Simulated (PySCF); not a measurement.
System: C₄H₈F₃NSi (SMILES C=CCN[SiH2]C(F)(F)F).

Input file:

```
{"job": {"kind": "nmr", "xc": "PBE0", "basis": "pcSseg-1"}, "charge": 0, "multiplicity": 1}
C      3.125229     0.709267    -0.114628
C      1.915466     0.317154    -0.465843
C      1.173032    -0.815669     0.177878
N     -0.102032    -0.387246     0.726691
Si    -1.549992    -0.353636    -0.170698
C     -2.829857     0.288496     1.134566
F     -2.403327     1.387966     1.797807
F     -3.129016    -0.617394     2.086259
F     -4.003584     0.632594     0.568166
H      3.678300     0.208554     0.663312
H      3.620385     1.535527    -0.594717
H      1.365389     0.830022    -1.243440
H      0.965693    -1.587356    -0.567787
H      1.777937    -1.255665     0.976188
H      0.024659     0.260243     1.493798
H     -1.688523     0.571739    -1.301404
H     -1.946757    -1.712565    -0.526596
```

Command:

```sh
OMP_NUM_THREADS=1 python probes_run.py task.json out
```

Geometry: GFN2-xTB.

Computed with PySCF 2.14.0, PBE0/pcSseg-1, SCF density, gas phase, non-relativistic.

Q: What will maps of the electron density and electron localisation function show?

A: C–C (1.32 Å): the density is about 2.3 e/Å³ at the midpoint; the ELF peaks at about 0.95 between the atoms: a multiple bond.

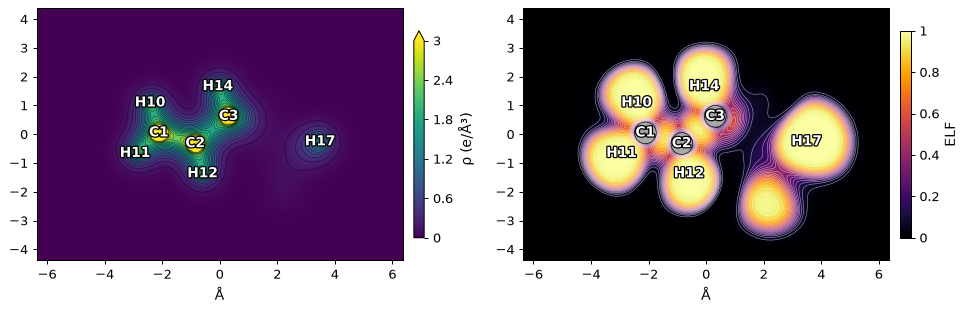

Computed electron density and electron localisation function on the plane of atoms H10, C1 and H11, in this order. Grey discs cover the atomic cores in the ELF map. 

The PBE0/pcSseg-1 NMR shielding run behind this (17 atoms in its input) needed 74 s on one thread of Arm Neoverse N1, with a peak memory of 0.88 GiB. The host was shared with other jobs.
